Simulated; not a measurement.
# Ni in Cu(111), 2x2: scattering by a point defect

How strong a scatterer is Ni in Cu(111), 2x2, and does relaxation matter?

Program: an electronic-structure code. Level of theory: plane-wave DFT, PBE, PAW files, collinear spin; ballistic transport by layer matching (Landauer), zero bias; PAW set soft_1, in the first sound run; inputs show where later runs differ. Results are calculated unless marked as measured.

## 1. The structure

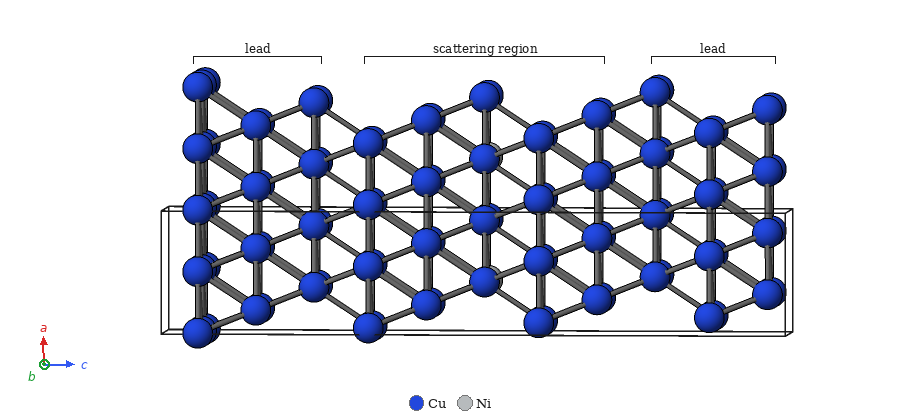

Start, viewed from the side, with the c axis across the page; copper blue, nickel light grey. 2×1×1 cells are drawn. Some periodic images of atoms are drawn too.

The cell holds 44 atoms: 43 Cu and 1 Ni. Its edges and angles: a = 5.112 Å, b = 5.112 Å, c = 23.005 Å, α = 86.8°, β = 93.2°, γ = 120.0°. It derives from Cu. Regions: lead, 24 atoms (24 Cu); scattering region, 20 atoms (19 Cu and 1 Ni). The structure is stacked along c, and the current runs across the ab planes.

## 2. Transmission at ideal sites

The defect sits in one plane of the supercell, all atoms on ideal sites; the layers about the cell's end are the lead. The mesh across the current, 12×12, is finer than the density's, because channels open and close sharply across the zone. Energies from -0.1 to 0.1 eV in steps of 0.05 eV are too few for the program's thermal sum, so it prints no conductance; for a metal the transmission near the Fermi level serves, at a fraction of the cost.

The input, input.yaml:

```yaml
crystal:
  lattice:
    - [5.1123254594, 0.0, 0.0]
    - [-2.5561627297, 4.4274037203, 0.0]
    - [-1.2780813649, 0.73790062, 22.9580794202]
  atoms:
    - { symbol: Cu, position: [0.0075757576, 0.9924242424, 0.0454545455] }
    - { symbol: Cu, position: [0.0075757576, 0.4924242424, 0.0454545455] }
    - { symbol: Cu, position: [0.5075757576, 0.9924242424, 0.0454545455] }
    - { symbol: Cu, position: [0.5075757576, 0.4924242424, 0.0454545455] }
    - { symbol: Cu, position: [0.1893939394, 0.3106060606, 0.1363636364] }
    - { symbol: Cu, position: [0.1893939394, 0.8106060606, 0.1363636364] }
    - { symbol: Cu, position: [0.6893939394, 0.3106060606, 0.1363636364] }
    - { symbol: Cu, position: [0.6893939394, 0.8106060606, 0.1363636364] }
    - { symbol: Cu, position: [0.3712121212, 0.1287878788, 0.2272727273] }
    - { symbol: Cu, position: [0.3712121212, 0.6287878788, 0.2272727273] }
    - { symbol: Cu, position: [0.8712121212, 0.1287878788, 0.2272727273] }
    - { symbol: Cu, position: [0.8712121212, 0.6287878788, 0.2272727273] }
    - { symbol: Cu, position: [0.053030303, 0.946969697, 0.3181818182] }
    - { symbol: Cu, position: [0.053030303, 0.446969697, 0.3181818182] }
    - { symbol: Cu, position: [0.553030303, 0.946969697, 0.3181818182] }
    - { symbol: Cu, position: [0.553030303, 0.446969697, 0.3181818182] }
    - { symbol: Cu, position: [0.2348484848, 0.2651515152, 0.4090909091] }
    - { symbol: Cu, position: [0.2348484848, 0.7651515152, 0.4090909091] }
    - { symbol: Cu, position: [0.7348484848, 0.2651515152, 0.4090909091] }
    - { symbol: Cu, position: [0.7348484848, 0.7651515152, 0.4090909091] }
    - { symbol: Ni, position: [0.4166666667, 0.0833333333, 0.5], spin: 1.0 }
    - { symbol: Cu, position: [0.4166666667, 0.5833333333, 0.5] }
    - { symbol: Cu, position: [0.9166666667, 0.0833333333, 0.5] }
    - { symbol: Cu, position: [0.9166666667, 0.5833333333, 0.5] }
    - { symbol: Cu, position: [0.0984848485, 0.9015151515, 0.5909090909] }
    - { symbol: Cu, position: [0.0984848485, 0.4015151515, 0.5909090909] }
    - { symbol: Cu, position: [0.5984848485, 0.9015151515, 0.5909090909] }
    - { symbol: Cu, position: [0.5984848485, 0.4015151515, 0.5909090909] }
    - { symbol: Cu, position: [0.2803030303, 0.2196969697, 0.6818181818] }
    - { symbol: Cu, position: [0.2803030303, 0.7196969697, 0.6818181818] }
    - { symbol: Cu, position: [0.7803030303, 0.2196969697, 0.6818181818] }
    - { symbol: Cu, position: [0.7803030303, 0.7196969697, 0.6818181818] }
    - { symbol: Cu, position: [0.4621212121, 0.0378787879, 0.7727272727] }
    - { symbol: Cu, position: [0.4621212121, 0.5378787879, 0.7727272727] }
    - { symbol: Cu, position: [0.9621212121, 0.0378787879, 0.7727272727] }
    - { symbol: Cu, position: [0.9621212121, 0.5378787879, 0.7727272727] }
    - { symbol: Cu, position: [0.1439393939, 0.8560606061, 0.8636363636] }
    - { symbol: Cu, position: [0.1439393939, 0.3560606061, 0.8636363636] }
    - { symbol: Cu, position: [0.6439393939, 0.8560606061, 0.8636363636] }
    - { symbol: Cu, position: [0.6439393939, 0.3560606061, 0.8636363636] }
    - { symbol: Cu, position: [0.3257575758, 0.1742424242, 0.9545454545] }
    - { symbol: Cu, position: [0.3257575758, 0.6742424242, 0.9545454545] }
    - { symbol: Cu, position: [0.8257575758, 0.1742424242, 0.9545454545] }
    - { symbol: Cu, position: [0.8257575758, 0.6742424242, 0.9545454545] }
magnetization:
  spin_polarized: true
kpoints:
  mp_grid: { grid: [5, 5, 1] }
hamiltonian:
  xc: pbe
  pseudopotentials: { kind: paw, paw: { folder: soft_1 } }
scf:
  occupations: { method: fermi_dirac, width: 0.1 }
output:
  transmission: { leads: [[0, 4]], kmesh: [12, 12], e_range: [-0.1, 0.1], de: 0.05 }
  write_potential: true
  write_density: true
  volumetric_format: npy
  elf: true
```

Launch:

```bash
> dft run input.yaml --threads 4 --pin off --max-ram 15360MiB --backend cpu --events-out ev --progress --plain --runs-dir out
```

Numbers of over 12 decimals in the logs are rounded to 6 here.

Output:

```text
Engine: dft, aarch64-unknown-linux-gnu
Pseudopotentials: kind: paw
Pseudopotential: Cu, paw, valence charge 19, recommended cutoff 420 eV (normal), soft_1/Cu.paw
Pseudopotential: Ni, paw, valence charge 18, recommended cutoff 420 eV (normal), soft_1/Ni.paw
Functional definition: PBE
  parameter kappa = 0.804
  parameter beta = 0.066725
  exchange = pbe_x(kappa = kappa, mu = beta*pi^2/3)
  correlation = pbe_c(beta = beta)
Crystal: 44 atoms, lattice volume = 519.641 Å³
Basis set: ecut = 420 eV, 10219 PW (Γ)
Bands: 502, of which v1, the nominal top of the filled ones, is band 418 counted from 1 (417 counted from 0)
Symmetry: 4 space group operations
Space group: C2/m (ITA 12), of the structure as read, at distance tolerance 8.0e-5 Å
Magnetic group: BNS 12.58 (UNI 65), of the structure as read, at distance tolerance 8.0e-5 Å
k-points: 9 of 25
Non-local potential: Cu, projectors of the file, l = 0: 3, l = 1: 2, l = 2: 3, l = 3: 1
Non-local potential: Ni, projectors of the file, l = 0: 3, l = 1: 2, l = 2: 3, l = 3: 1
PAW form: soft (Blöchl's): semilocal exchange-correlation on the pseudo side does not see the compensation charge
PAW one-centre angular grid: Cu, 590 points (default); XC on 64 Gauss nodes
PAW one-centre angular grid: Ni, 590 points (default); XC on 64 Gauss nodes
Initial density: superposition of atomic densities (chi_scale 0.1, normalization cell)
Starting moments: Σ|m| = 1 μB on 1 of 44 sites
Initial wavefunctions: pseudopotential atomic-orbital guess
Functional: x = pbe(κ = 0.804, μ = 0.219515), c = pbe(β = 0.066725)
SCF iter   1: F=—  HF=-290761.275484 eV  |F-HF|=—  |Δ(HF+E_count)|=         —  Δρ=1.40e-1 (↑1.36e-1 ↓1.40e-1)  dr2=2.49e2  dr2_m=1.64e0  M=0.096 μB ∫|m|=0.142 μB  β_m=0.30  ethr=3.10e-3  ⟨swp⟩=4.6  Hψ=27207  notcnv=0  defer=17
Mixer restart at iter 1: flushing history
preconditioner: auto → Kerker (q_TF=auto, 2.953 Å⁻¹)  [metal: Δε(μ)=0.006 eV  Ē_g=9.093 eV  σ=0.100 eV  W_gap=0.02  n_scr=240 (ndim 8)  ℏωp=35.8 eV  f_vac=0.000  D(μ)=24.66/eV (n_scr^D=234)]
spin=Collinear: Kerker preconditioning applied to the charge; magnetization (m = ρ↑ − ρ↓) channel mixes plain (no charge-response kernel on spin).
SCF iter   2: F=—  HF=-290731.053543 eV  |F-HF|=—  |Δ(HF+E_count)|=    3.02e1  Δρ=3.20e-2 (↑3.20e-2 ↓3.19e-2)  dr2=1.91e1  dr2_m=8.13e-1  M=0.091 μB ∫|m|=0.139 μB  β_m=0.34  ethr=3.10e-3  ⟨swp⟩=2.0  Hψ=18308  notcnv=0  defer=1066
SCF iter   3: F=—  HF=-290725.857145 eV  |F-HF|=—  |Δ(HF+E_count)|=    5.20e0  Δρ=3.12e-2 (↑2.75e-2 ↓3.12e-2)  dr2=1.82e1  dr2_m=3.78e-1  M=0.052 μB ∫|m|=0.088 μB  β_m=0.45  ethr=2.28e-3  ⟨swp⟩=2.0  Hψ=10690  notcnv=0  defer=1124
SCF iter   4: F=—  HF=-290721.618670 eV  |F-HF|=—  |Δ(HF+E_count)|=    4.24e0  Δρ=9.81e-3 (↑9.81e-3 ↓8.22e-3)  dr2=1.59e0  dr2_m=1.41e-2  M=0.012 μB ∫|m|=0.034 μB  β_m=0.51  ethr=2.18e-3  ⟨swp⟩=2.0  Hψ=10028  notcnv=0  defer=1124
SCF iter   5: F=—  HF=-290722.276592 eV  |F-HF|=—  |Δ(HF+E_count)|=   6.58e-1  Δρ=8.77e-3 (↑6.98e-3 ↓8.77e-3)  dr2=1.53e0  dr2_m=1.07e-2  M=0.010 μB ∫|m|=0.022 μB  β_m=0.57  ethr=1.90e-4  ⟨swp⟩=2.0  Hψ=17230  notcnv=0  defer=1132
SCF iter   6: F=—  HF=-290722.612943 eV  |F-HF|=—  |Δ(HF+E_count)|=   3.36e-1  Δρ=5.36e-3 (↑5.36e-3 ↓4.29e-3)  dr2=3.72e-1  dr2_m=5.71e-3  M=0.009 μB ∫|m|=0.018 μB  β_m=0.52  ethr=1.83e-4  ⟨swp⟩=2.0  Hψ=13887  notcnv=0  defer=1132
SCF iter   7: F=—  HF=-290722.574008 eV  |F-HF|=—  |Δ(HF+E_count)|=   3.89e-2  Δρ=3.18e-3 (↑3.18e-3 ↓2.05e-3)  dr2=9.73e-2  dr2_m=2.12e-3  M=0.008 μB ∫|m|=0.016 μB  β_m=0.61  ethr=4.46e-5  ⟨swp⟩=2.0  Hψ=16821  notcnv=0  defer=1132
SCF iter   8: F=—  HF=-290722.597645 eV  |F-HF|=—  |Δ(HF+E_count)|=   2.36e-2  Δρ=8.35e-4 (↑8.35e-4 ↓7.48e-4)  dr2=1.42e-2  dr2_m=7.92e-5  M=0.003 μB ∫|m|=0.006 μB  β_m=0.70  ethr=1.17e-5  ⟨swp⟩=2.0  Hψ=15792  notcnv=0  defer=1132
SCF iter   9: F=—  HF=-290722.599062 eV  |F-HF|=—  |Δ(HF+E_count)|=   1.42e-3  Δρ=5.31e-4 (↑5.31e-4 ↓5.23e-4)  dr2=7.35e-3  dr2_m=8.52e-7  M=-0.000 μB ∫|m|=0.001 μB  β_m=0.62  ethr=1.70e-6  ⟨swp⟩=2.0  Hψ=16771  notcnv=0  defer=1132
[...]
SCF iter  15: F=—  HF=-290722.598671 eV  |F-HF|=—  |Δ(HF+E_count)|=   3.69e-6  Δρ=2.06e-5 (↑2.06e-5 ↓1.84e-5)  dr2=1.94e-5  dr2_m=3.88e-7  M=-0.000 μB ∫|m|=0.000 μB  β_m=0.44  ethr=1.76e-9  ⟨swp⟩=2.0  Hψ=15796  notcnv=0  defer=1132
SCF iter  16: F=—  HF=-290722.598672 eV  |F-HF|=—  |Δ(HF+E_count)|=   5.85e-7  Δρ=1.64e-5 (↑1.15e-5 ↓1.64e-5)  dr2=5.51e-6  dr2_m=3.85e-8  M=-0.000 μB ∫|m|=0.000 μB  β_m=0.50  ethr=1.76e-9  ⟨swp⟩=2.0  Hψ=15680  notcnv=0  defer=1132
SCF iter  17: F=—  HF=-290722.598671 eV  |F-HF|=—  |Δ(HF+E_count)|=   8.02e-7  Δρ=7.28e-6 (↑7.28e-6 ↓6.58e-6)  dr2=1.40e-6  dr2_m=1.42e-9  M=0.000 μB ∫|m|=0.000 μB  β_m=0.53  ethr=6.60e-10  ⟨swp⟩=2.0  Hψ=9386  notcnv=0  defer=1132
SCF iter  18: F=—  HF=-290722.598671 eV  |F-HF|=—  |Δ(HF+E_count)|=   3.33e-7  Δρ=1.10e-5 (↑1.10e-5 ↓1.02e-5)  dr2=1.66e-6  dr2_m=2.29e-9  M=-0.000 μB ∫|m|=0.000 μB  β_m=0.41  ethr=1.68e-10  ⟨swp⟩=2.0  Hψ=15798  notcnv=0  defer=1132
SCF iter  19: F=—  HF=-290722.598671 eV  |F-HF|=—  |Δ(HF+E_count)|=   6.35e-8  Δρ=5.74e-6 (↑5.74e-6 ↓4.12e-6)  dr2=4.15e-7  dr2_m=4.15e-9  M=-0.000 μB ∫|m|=0.000 μB  β_m=0.44  ethr=1.68e-10  ⟨swp⟩=2.0  Hψ=15942  notcnv=0  defer=1132
SCF iter  20: F=—  HF=-290722.598671 eV  |F-HF|=—  |Δ(HF+E_count)|=   2.53e-8  Δρ=2.07e-6 (↑2.07e-6 ↓1.87e-6)  dr2=5.64e-8  dr2_m=1.70e-10  M=-0.000 μB ∫|m|=0.000 μB  β_m=0.44  ethr=4.97e-11  ⟨swp⟩=2.0  Hψ=15745  notcnv=0  defer=1132
SCF iter  21: F=—  HF=-290722.598671 eV  |F-HF|=—  |Δ(HF+E_count)|=   1.99e-8  Δρ=1.60e-6 (↑1.60e-6 ↓1.43e-6)  dr2=4.26e-8  dr2_m=6.57e-11  M=-0.000 μB ∫|m|=0.000 μB  β_m=0.55  ethr=6.75e-12  ⟨swp⟩=2.0  Hψ=12621  notcnv=0  defer=1132
SCF iter  22: F=—  HF=-290722.598671 eV  |F-HF|=—  |Δ(HF+E_count)|=   2.39e-8  Δρ=1.41e-6 (↑1.15e-6 ↓1.41e-6)  dr2=4.12e-8  dr2_m=9.99e-11  M=0.000 μB ∫|m|=0.000 μB  β_m=0.49  ethr=5.10e-12  ⟨swp⟩=2.0  Hψ=15790  notcnv=0  defer=1132
SCF iter  23: F=—  HF=-290722.598671 eV  |F-HF|=—  |Δ(HF+E_count)|=   3.49e-9  Δρ=4.50e-7 (↑3.41e-7 ↓4.50e-7)  dr2=6.59e-9  dr2_m=6.28e-11  M=0.000 μB ∫|m|=0.000 μB  β_m=0.52  ethr=4.93e-12  ⟨swp⟩=2.0  Hψ=15770  notcnv=0  defer=1132
SCF iter  24: F=-290722.598671 eV  HF=-290722.598671 eV  |F-HF|=8.17e-8  |Δ(HF+E_count)|=   5.88e-9  Δρ=1.73e-6 (↑1.67e-6 ↓1.73e-6)  dr2=8.58e-8  dr2_m=5.83e-12  M=0.000 μB ∫|m|=0.000 μB  ethr=1.00e-12  ⟨swp⟩=6.8  Hψ=34681  notcnv=0
SCF 1 converged in 24 iterations: F = -290722.598671 eV  dr2 = 8.58e-8
  greatest PAW one-centre occupation: 1.001 electrons in one spin orbital (limit 2), on the Ni atom at site 20 (counted from 0), in its partial waves of l = 1
WARN: the starting moments were not kept: the SCF closed with an absolute magnetisation of 2.4e-6 μB, where they sum to 1 μB in size (1 site). That is at most 0.1 of that sum. Measured as dr2_m measures the in/out step, that magnetisation stands 6.0e-12 eV from none, at or under the dr2_threshold of 1.0e-7 eV: it is no larger than a step whose dr2_m would equal this threshold. The system may hold no moment; this SCF  [...]
transmission: 303 of 3010 steps passed
transmission: 602 of 3010 steps passed
[...]
transmission: 3010 of 3010 steps passed
SCF converged after 24 iterations
Magnetization: 0.0000 μB (417.5000 up, 417.5000 down)
Absolute magnetization: 0.0000 μB (∫|ρ↑−ρ↓|, with the PAW one-centre terms)
Spin contamination: 0.0000 ħ² per cell (⟨S²⟩ above its minimum at these occupations)
Per-site moments (μB) at R_I (Å): [(1.3888569374978913e-9, 1.054417), (4.0992933651850987e-10, 1.054417), (1.2089894513567855e-9, 1.054417), (1.3888563070050106e-9, 1.054417), (2.681273016963702e-10, 1.054417), (8.540181543957021e-10, 1.054417), (8.540181722863283e-10, 1.054417), (9.925238509607076e-10, 1.054417), (-1.501285709427807e-9, 1.054417), (2.132928493293683e-9, 1.054417), (2.132928323042332e-9, 1.054417), ( [...]
Free energy (F): -290722.598671 eV
Harris-Foulkes:  -290722.598671 eV  (|F-HF|=8.17e-8)
Internal energy: -290722.022806 eV  (E = F + TS)
E sigma→0 (E₀):  -290722.310738 eV
Entropy (-TS):   -0.575866 eV (-13.088 meV/atom)
Fermi energy:    16.295099 eV
--- Per-component energies (eV) ---
  E_band       = -16112.346908
  E_kinetic    = 11593.471754
  E_local      = -196560.556617  (includes V_loc(G=0)·N_el)
  E_nonlocal   = 38134.965768
  E_hartree    = 83577.704792
  E_xc         = -3080.255318
  E_vxc        = -3977.329795  (∫ρ·V_xc dr)
  E_paw        = -79690.543354  (= ΣΔE_a)
  E_vpaw       = -32458.357155  (= ΣTr[D̂ρ^β])
  E_aug_tail   = 0.045171  (compensation charges beyond the density's cutoff)
  E_ewald      = -144696.855001
  E_smearing   = -0.575866  (= −TS)
  E_closure    = -0.000000  (closes the sum)
  Σ components = -290722.598671   (vs F -290722.598671, Δ=0.00e0)
--- Band table (eV; the first three rows and the last of 18) ---
  k-point 0 ↑: bands = [... 414 lower, 16.1847, 16.5809, 16.6158, 16.9219, 16.9397, 16.9573, 16.9811, 17.1879, ... 80 higher]
  k-point 1 ↑: bands = [... 414 lower, 16.0860, 16.1036, 16.1763, 16.2583, 16.3568, 16.3713, 16.4029, 16.5350, ... 80 higher]
  k-point 2 ↑: bands = [... 414 lower, 16.0914, 16.1130, 16.1923, 16.2729, 16.3599, 16.5167, 16.7112, 16.8147, ... 80 higher]
  k-point 8 ↓: bands = [... 414 lower, 16.1178, 16.1943, 16.1973, 16.2431, 16.3123, 16.4508, 16.4832, 16.5941, ... 80 higher]
--- Transmission ---
  basis      : 199 plane waves across, 35 finite elements along
  points     : 43, standing for a mesh of 12 x 12
  energies   : 5 from -0.100000 to 0.100000 eV about the Fermi level, 0.050000 eV apart; the leads are filled to 0.000000 eV, and channels, transmission and decay are at 0.000000 eV
  crystal 0  : Cu4, at the sites [0, 4], period 2.0871 Å, over 20.87 Å; its Hamiltonian steps by up to 2.8 meV
    offset         : up to 0.0000 Å between an atom of the period and one for which it stands
    channels       : 3.145833e0 up, 3.145833e0 down
    conductance    : none, the energies end too early or step too widely for 300 K: set another output.transmission.e_range or a lower de, or, where they end at an eighth of basis.ecutwfc, a higher one
  junction   : crystal 0 to crystal 0, 0.70 to 21.57 Å
    transmission   : 2.964708e0 up, 2.964708e0 down
    conductance    : none, the energies end too early or step too widely for 300 K: set another output.transmission.e_range or a lower de, or, where they end at an eighth of basis.ecutwfc, a higher one
```

The job ended after 16 min (4 threads of Arm Neoverse V1, shared host; peak memory 6.4 GiB; 61 min of CPU time).

In the SCF lines HF is the Harris–Foulkes energy and dr2 the Hartree energy of the density residual, in eV; the loop may stop once dr2 is under the threshold and the program's other checks hold. Hψ counts applications of the Hamiltonian.

Numbers from this step:

* free energy: -290722.5987 eV
* energy at zero smearing: -290722.3107 eV
* Fermi energy: 16.30 eV
* cell area: 22.63 Å²
* transmission, spin up: 2.965
* transmission, spin down: 2.965
* open channels, spin up: 3.146
* open channels, spin down: 3.146
* step of the lead's potential: 2.8 meV

Per spin. Table of transmission, zone mean, T up = T down by energy, zero at the Fermi level:

| energy (eV) | transmission, zone mean, T up = T down |
| --- | --- |
| -0.1000 | 2.93 |
| -0.0500 | 2.95 |
| 0.0000 | 2.96 |
| 0.0500 | 2.97 |
| 0.1000 | 2.97 |

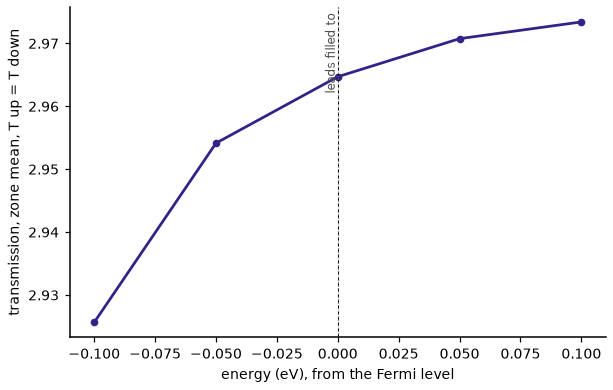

Transmission, zone mean, T up = T down against energy.

Per spin. The open channels, zone mean, lead up = lead down stays at 3.15 for energy from -0.1 to 0.1 eV.

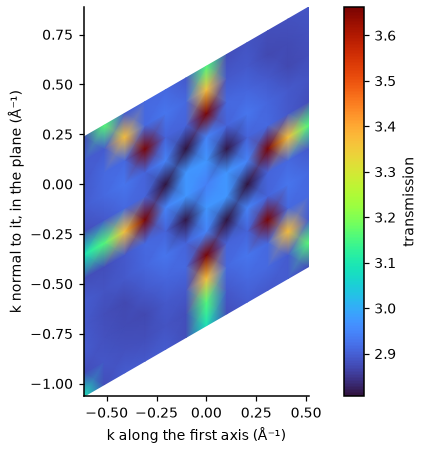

Transmission over k1 and k2. At 0.0000 eV from the Fermi level, spin up.

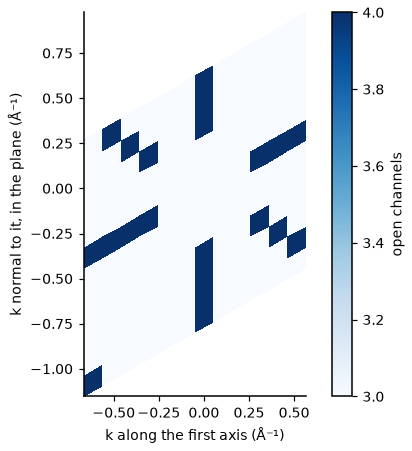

Open channels over k1 and k2. At 0.0000 eV from the Fermi level, spin up.

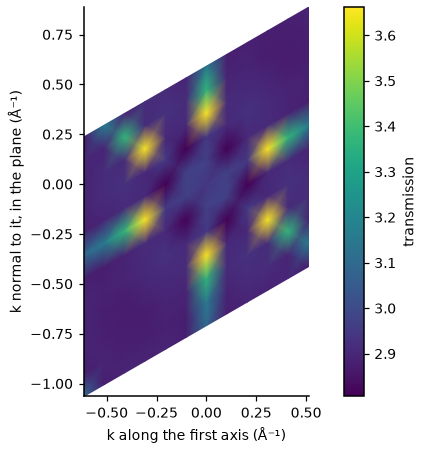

Transmission over k1 and k2. At 0.0000 eV from the Fermi level, spin down.

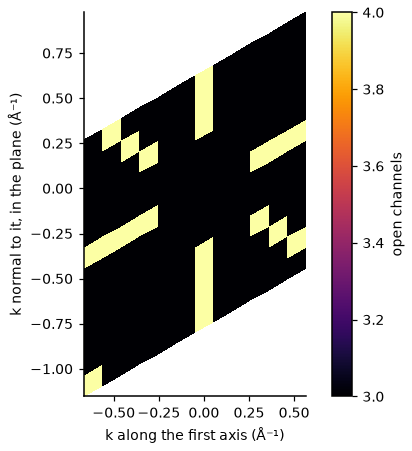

Open channels over k1 and k2. At 0.0000 eV from the Fermi level, spin down.

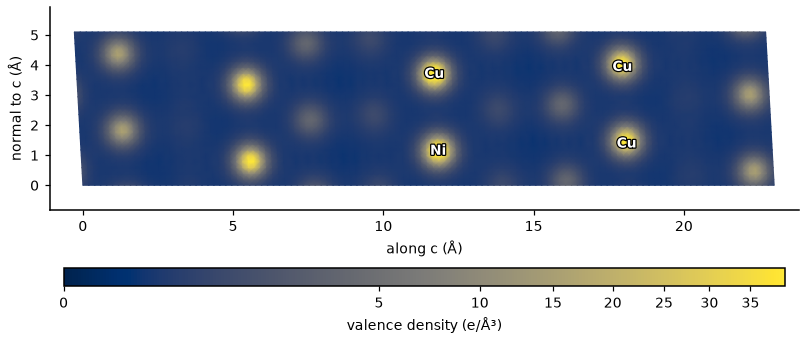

Valence density in the ca plane at fractional y = 0.083, with atoms of Ni and Cu within 0.2 Å of it. It is the smooth field of the valence electrons, not physical close to the nuclei. The map starts off the cell's origin, so that atoms lie inside it. The colour scale is stretched toward low values.

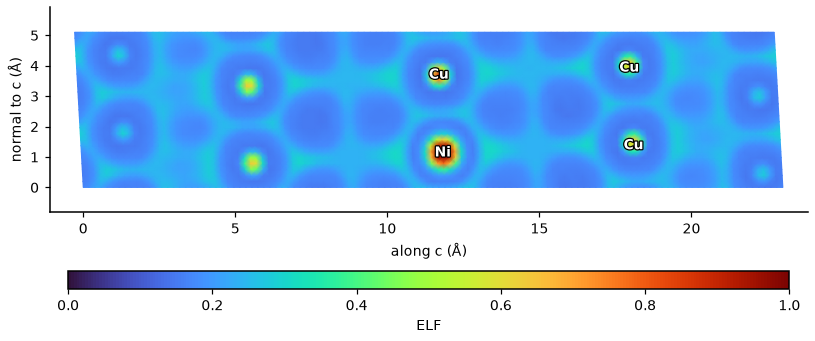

ELF in the ca plane at fractional y = 0.083, with atoms of Ni and Cu within 0.2 Å of it. It is the smooth field of the valence electrons, not physical close to the nuclei. The map starts off the cell's origin, so that atoms lie inside it.

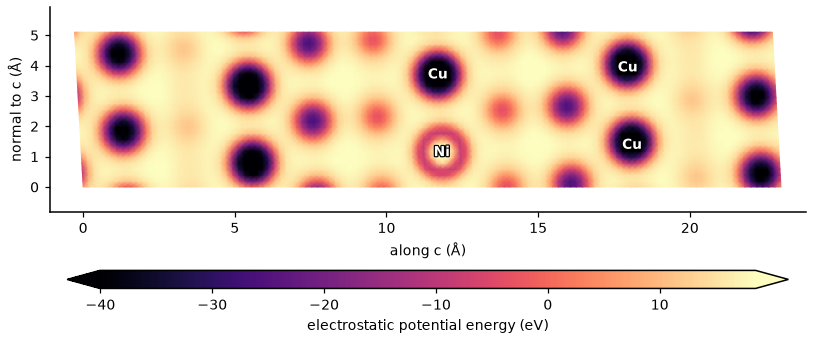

Electrostatic potential energy in the ca plane at fractional y = 0.083, with atoms of Ni and Cu within 0.2 Å of it. With pseudopotentials it is smooth inside the atoms' cores, unlike the true potential. The map starts off the cell's origin, so that atoms lie inside it.

Nearest the Fermi level spin up passes 2.96 of 3.15 channels of the lower lead and spin down 2.96 of 3.15.

(Part 1 of 3 ends here.)

[Logs are printed without paths, hosts, clocks, repeated set-up lines and the standing remarks that a program may print on its own settings, such as how far it seeks lower states.]

[Hosts, paths, dates, database ids (printed as entryN), source tags and the programs' standing remarks are cut or masked in the printed files.]
